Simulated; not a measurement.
Input

```
crystal:
  periodic: [false, false, false]
  atoms:
    - {symbol: C, position_ang: [-1.163217, 0.906006, -0.412989]}
    - {symbol: S, position_ang: [-0.797716, -0.855329, -0.419487]}
    - {symbol: C, position_ang: [0.691134, -0.855271, 0.595392]}
    - {symbol: O, position_ang: [1.783978, -0.190871, 0.026356]}
    - {symbol: H, position_ang: [-1.983592, 1.069082, -1.111881]}
    - {symbol: H, position_ang: [-1.471297, 1.237666, 0.579921]}
    - {symbol: H, position_ang: [-0.294782, 1.475486, -0.742896]}
    - {symbol: H, position_ang: [0.897778, -1.914412, 0.790677]}
    - {symbol: H, position_ang: [0.488914, -0.359159, 1.546212]}
    - {symbol: H, position_ang: [1.931901, -0.564396, -0.848305]}
basis:
  gaussian: {orbitals: def2-TZVPP}
hamiltonian: {xc: pbe0, dispersion: d4}
output: {orbitals: {seedname: orbitals}}
```

Command:

```sh
dft run in.yaml --threads 2 --pin off --events-out ev --progress --plain --max-ram 4352MiB
```

Geometry: PBE0-D4/def2-TZVP.

All numbers below come from RKS PBE0-D4/def2-TZVPP.

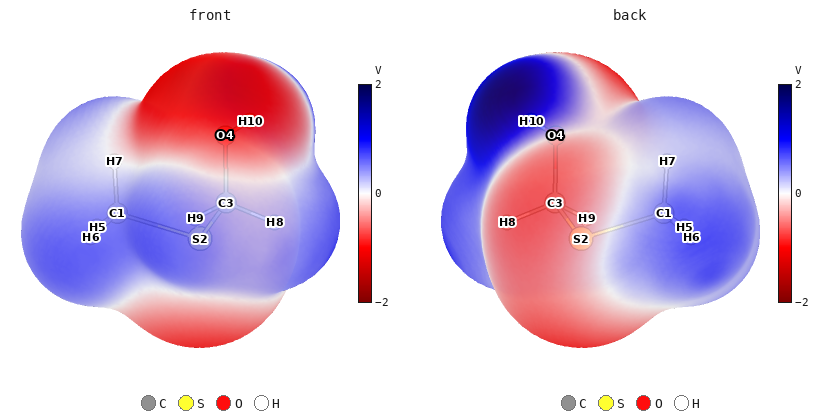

C2H6OS (SMILES CSCO). The molecular electrostatic potential painted on the density surface at 0.001 e/bohr³, seen from the front and from behind; red is negative and blue positive.

Question: Where is the surface potential most negative and most positive?

Answer: The most negative region (about −1.2 V) lies over O4, the most positive (about +1.7 V) over H10. O4 is a likely acceptor of a hydrogen bond.

Time and hardware: the PBE0-D4/def2-TZVPP single point behind this (10 atoms in its input) took 3.3 s of wall time on 2 threads of AMD EPYC 7B13. The host was shared, and the program was a development build.
